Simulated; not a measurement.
## Geometry relaxation of WH4SOF4 (part 2 of 2)

WH4SOF4; RKS BHLYP/def2-SVP. The input holds or restrains some coordinates. It belongs to a series of runs on one base structure; here: pulled along the bonds that form and break, towards end A.

Geometry of the input (Å):
```
W  0.0000  0.0000  0.0000
H  0.0000  0.0000  2.0700
F  1.8500  0.0000  0.0000
F  0.0000  1.8500  0.0000
F  -1.8500  0.0000  0.0000
O  0.0000  -1.9400  0.0000
H  0.3816  -2.2771  0.8723
F  0.0000  0.0000  -1.8500
S  1.7875  1.8621  0.8577
H  2.8002  1.2341  1.5926
H  0.7102  0.7399  2.0854
```

### Trajectory as extended XYZ (Å, eV, eV/Å), 10 of the 22 frames kept, from step=1 to step=22
```
11
Properties=species:S:1:pos:R:3:forces:R:3 step=1 energy=-25615.80335
W     0.0000    0.0000    0.0000   -1.0357  -2.9475   0.6318
H     0.0000    0.0000    2.0700    0.9282   0.7266  -0.1004
F     1.8500    0.0000    0.0000    2.3782  -4.4425  -2.3193
F     0.0000    1.8500    0.0000   -4.4959   3.0811  -2.8524
F    -1.8500    0.0000    0.0000    0.0328   0.6176   0.4748
O     0.0000   -1.9400    0.0000    1.5327   0.9171   2.7127
H     0.3816   -2.2771    0.8723   -1.0112   0.1181  -2.0927
F     0.0000    0.0000   -1.8500   -0.0326  -0.0636   0.3571
S     1.7875    1.8621    0.8577    3.4668   2.7044   5.4593
H     2.8002    1.2341    1.5926   -0.2723   0.4858  -0.7885
H     0.7102    0.7399    2.0854   -1.4909  -1.1971  -1.4823
11
Properties=species:S:1:pos:R:3:forces:R:3 step=3 energy=-25618.36658
W    -0.1211   -0.1454    0.0229    5.1282   4.4071  -0.9977
H    -0.1424   -0.1558    1.9228   -0.1560  -0.3524  -1.7504
F     1.8251   -0.0515   -0.0211   -2.6042  -2.6721  -0.8568
F    -0.0407    1.8297   -0.0166   -2.5031  -2.5206  -0.6682
F    -1.8831    0.0024    0.0028   -2.2612  -0.0956   0.1160
O     0.0091   -1.9504    0.0233    0.0261  -0.7461   1.2822
H     0.3746   -2.2851    0.8591   -0.0903  -0.6771  -0.4432
F    -0.0090   -0.0100   -1.8422   -0.4150  -0.3503   0.3764
S     1.8880    1.9971    1.1118   -0.5118   0.4830   4.3460
H     2.8249    1.2314    1.6023    1.4107  -0.1572   0.4511
H     0.9542    1.0065    1.9628    1.9767   2.6814  -1.8555
11
Properties=species:S:1:pos:R:3:forces:R:3 step=6 energy=-25621.91120
W    -0.1481   -0.1482   -0.1775    0.6685   0.0933   0.2523
H    -0.1045   -0.1411    1.5590    0.1204   0.4765  -0.2532
F     1.7042   -0.0826   -0.0688   -0.5917  -0.3333  -0.2880
F    -0.2042    1.7024    0.0368   -0.4289  -1.1092  -0.1347
F    -1.9590   -0.1741   -0.0366   -0.5638  -0.0567  -0.1238
O    -0.0555   -1.9375    0.2101    0.1309   0.0922   0.4284
H     0.2599   -2.3916    1.0037   -0.2287  -0.0755  -0.5363
F    -0.0363    0.0250   -2.0395   -0.0029   0.0432  -0.2618
S     2.0203    2.1426    1.5860    0.0403   0.0502   0.9956
H     3.0569    1.2989    1.5305    0.0267  -0.0161   0.0866
H     1.1458    1.1752    2.0242    0.8291   0.8354  -0.1650
11
Properties=species:S:1:pos:R:3:forces:R:3 step=8 energy=-25622.19951
W    -0.1442   -0.1711   -0.2031   -0.5507  -1.0779  -0.5285
H     0.0386    0.0218    1.4949   -0.0392  -0.0824  -0.1258
F     1.6864   -0.1009   -0.2540    0.0257  -0.1813  -0.2334
F    -0.3403    1.6307    0.0000   -0.0645   0.5337  -0.0119
F    -1.9773   -0.2762   -0.0720    0.0245  -0.0712   0.0020
O    -0.0501   -1.9482    0.2185    0.0445   0.2153   0.3271
H     0.1108   -2.5117    0.9759   -0.0764  -0.1528  -0.1744
F    -0.1525    0.0262   -2.0829    0.0888   0.1060   0.1977
S     2.0973    2.1290    1.5302   -0.0760   0.0874   0.8344
H     3.1707    1.3955    1.8522    0.0335   0.0023   0.0071
H     1.2401    1.2739    2.1684    0.5897   0.6211  -0.2943
11
Properties=species:S:1:pos:R:3:forces:R:3 step=10 energy=-25622.30523
W    -0.1198   -0.2044   -0.2392   -0.3939  -0.0860  -0.0391
H     0.3047    0.1358    1.3894   -0.1795  -0.1530  -0.5002
F     1.6959   -0.2878   -0.5261    0.0902   0.0447  -0.0017
F    -0.4083    1.6219   -0.0936    0.0811  -0.1826   0.1183
F    -1.9497   -0.3405   -0.0429   -0.0209  -0.1286  -0.0080
O    -0.0374   -1.9408    0.3092   -0.0509  -0.0242   0.0657
H    -0.0557   -2.6202    0.9800   -0.0619  -0.0032  -0.0652
F    -0.1860    0.1436   -2.0854    0.0280  -0.0399   0.0485
S     2.0359    2.1144    1.5644   -0.1135  -0.1262   0.8816
H     3.1458    1.4694    1.9501    0.0497   0.0326  -0.0089
H     1.2542    1.3777    2.4219    0.5717   0.6664  -0.4910
11
Properties=species:S:1:pos:R:3:forces:R:3 step=13 energy=-25622.37539
W    -0.0719   -0.2474   -0.1677   -0.1123   0.0201   0.1430
H     0.5035    0.0174    1.4218   -0.1918  -0.2115  -0.4970
F     1.7330   -0.4639   -0.5114   -0.1340  -0.0465   0.0843
F    -0.5089    1.5200    0.2110    0.0312  -0.1895   0.0023
F    -1.9192   -0.4588   -0.1145    0.0724  -0.0280  -0.0324
O    -0.0754   -2.0198    0.2781   -0.5166  -1.2434   0.7463
H    -0.4982   -2.7431    0.7959    0.5359   1.1997  -0.8018
F    -0.0385    0.3324   -1.9460   -0.0270  -0.0077   0.1024
S     2.1027    2.2167    1.3905   -0.2973  -0.1022   0.7035
H     3.1903    1.7822    2.0405    0.0753  -0.0033  -0.0256
H     1.2621    1.5333    2.2297    0.5643   0.6123  -0.4249
11
Properties=species:S:1:pos:R:3:forces:R:3 step=15 energy=-25622.50906
W    -0.0119   -0.2436   -0.0964    0.0960  -0.0915   0.5642
H     0.5630   -0.0244    1.4955   -0.1495  -0.2567  -0.5432
F     1.7807   -0.5783   -0.3931   -0.0383   0.0169  -0.0201
F    -0.7203    1.3616    0.5062   -0.1421  -0.0211  -0.1030
F    -1.8207   -0.6220   -0.3655    0.0685   0.0226  -0.0188
O    -0.0130   -2.0423    0.3524   -0.0799  -0.1569   0.1182
H    -0.7226   -2.5669    0.7331    0.0260   0.1347  -0.1792
F     0.1637    0.5872   -1.7503    0.0030   0.0104   0.0374
S     2.0824    2.3519    1.3253   -0.2826  -0.4786   0.5948
H     3.1530    1.6318    1.7173   -0.1457   0.1177  -0.0927
H     1.2254    1.6139    2.1035    0.6446   0.7024  -0.3575
11
Properties=species:S:1:pos:R:3:forces:R:3 step=17 energy=-25622.54050
W    -0.0005   -0.2511   -0.0709    0.1629   0.1380   0.3115
H     0.5814   -0.0087    1.5149   -0.1979  -0.2912  -0.5317
F     1.7889   -0.5971   -0.3697   -0.0262  -0.0131   0.0335
F    -0.7934    1.3092    0.5418   -0.0665   0.0037   0.0063
F    -1.7883   -0.6546   -0.4383    0.0140  -0.0497   0.0156
O    -0.0139   -2.0502    0.3846   -0.1251  -0.1315   0.1538
H    -0.7886   -2.5322    0.6876    0.0623   0.0587  -0.1547
F     0.1954    0.6227   -1.6993    0.0090  -0.0249   0.0489
S     2.0780    2.3713    1.3184   -0.3549  -0.4600   0.5420
H     3.1615    1.6377    1.6326   -0.0975   0.0695  -0.0586
H     1.2589    1.6221    2.1263    0.6200   0.7003  -0.3666
11
Properties=species:S:1:pos:R:3:forces:R:3 step=20 energy=-25622.58101
W     0.0060   -0.2459   -0.0133    0.0575  -0.2118   0.5251
H     0.5399    0.0624    1.5820   -0.3105  -0.3779  -0.5880
F     1.8098   -0.6171   -0.1876   -0.0438  -0.0231   0.0445
F    -0.9822    1.1962    0.5886   -0.0071   0.0920   0.0456
F    -1.7044   -0.7342   -0.6276    0.0683   0.0360  -0.0255
O    -0.0751   -2.0405    0.5057    0.1066   0.2471  -0.0240
H    -0.9120   -2.5103    0.5085    0.0057   0.0111  -0.0208
F     0.3233    0.6826   -1.5821   -0.0098   0.0081  -0.0327
S     2.0362    2.4234    1.3547   -0.3415  -0.4895   0.4802
H     3.1666    1.7079    1.2524   -0.0351  -0.0140   0.0134
H     1.4715    1.5445    2.2466    0.5099   0.7219  -0.4180
11
Properties=species:S:1:pos:R:3:forces:R:3 step=22 energy=-25622.58655
W    -0.0098   -0.2339    0.0101    0.2298   0.0887   0.3542
H     0.4838    0.0554    1.6162   -0.3133  -0.2788  -0.4816
F     1.8051   -0.5796   -0.1042   -0.0345  -0.0026  -0.0110
F    -1.0272    1.1971    0.5965    0.0223  -0.0061   0.0128
F    -1.6878   -0.7414   -0.6669    0.0137  -0.0031   0.0226
O    -0.0667   -2.0240    0.5195   -0.0869  -0.0276  -0.0148
H    -0.8894   -2.5184    0.4742    0.0541   0.0279   0.0115
F     0.3435    0.6952   -1.5524   -0.0030  -0.0070   0.0193
S     2.0522    2.4234    1.3445   -0.3068  -0.6115   0.5185
H     3.1654    1.6906    1.1781   -0.0509   0.0360  -0.0201
H     1.5104    1.5045    2.2125    0.4756   0.7839  -0.4114
```

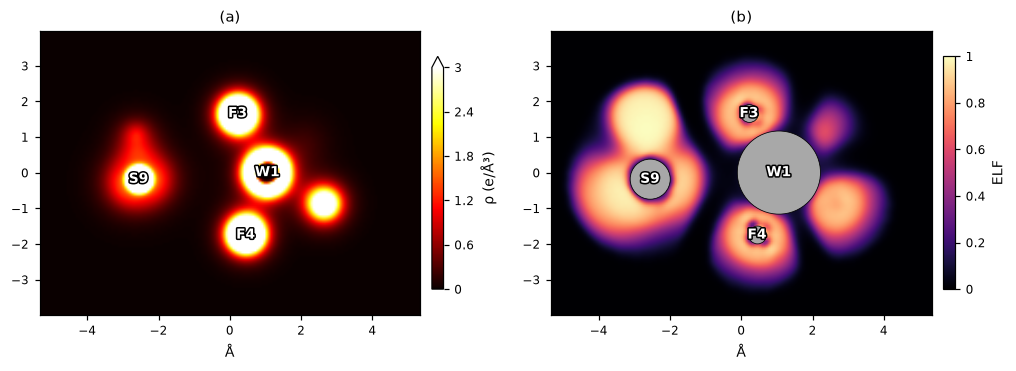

**Figure 1.** (a) electron density; (b) ELF on the plane of atoms F3, W1 and F4. Grey discs, where drawn, cover atomic cores. Atoms in the plane: W, F and S.

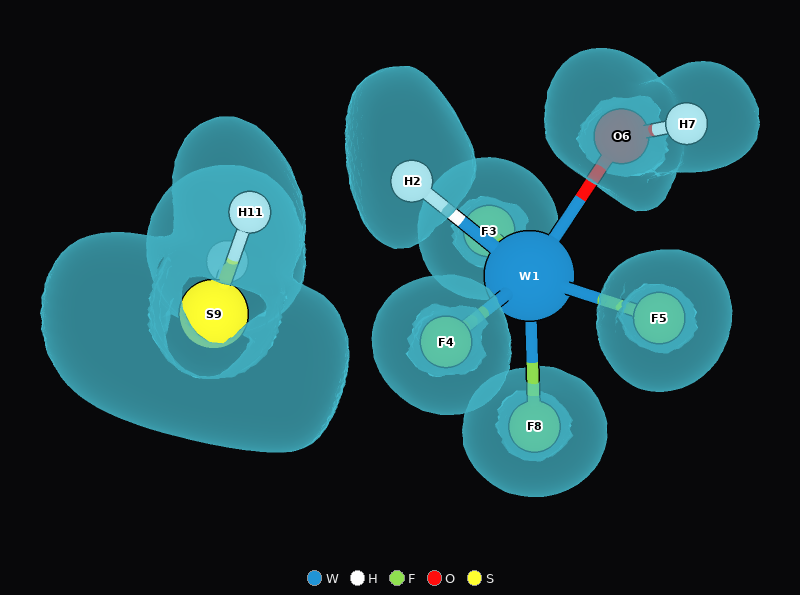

**Figure 2.** Isosurface of the ELF at 0.75 (cyan), seen at a tilt. Only the valence region is drawn (cores and ρ < 0.01 e/Å³ removed). Values along some short contacts: W1···S9 (3.62 Å): the ELF is only about 0.05 between them. W–F (1.85 Å): the ELF peaks at about 0.85 in the valence shell of F, 0.5 Å from its nucleus, and drops to about 0.25 between the two atoms.

### Key numbers

| quantity | value |
| --- | --- |
| outcome | converged under the restraints of the input |
| total energy | −25622.5868 eV |
| mean-field energy | −25622.5868 eV |
| largest force (length of the vector) at the end, held atoms and coordinates included | 1.005 eV/Å |
| wall time | 85 s (CPU time 5.3 min) |
| peak memory | 0.44 GiB |

Hardware used: 4 threads of Arm Neoverse V1. The host was shared with other jobs. The program was a development build.
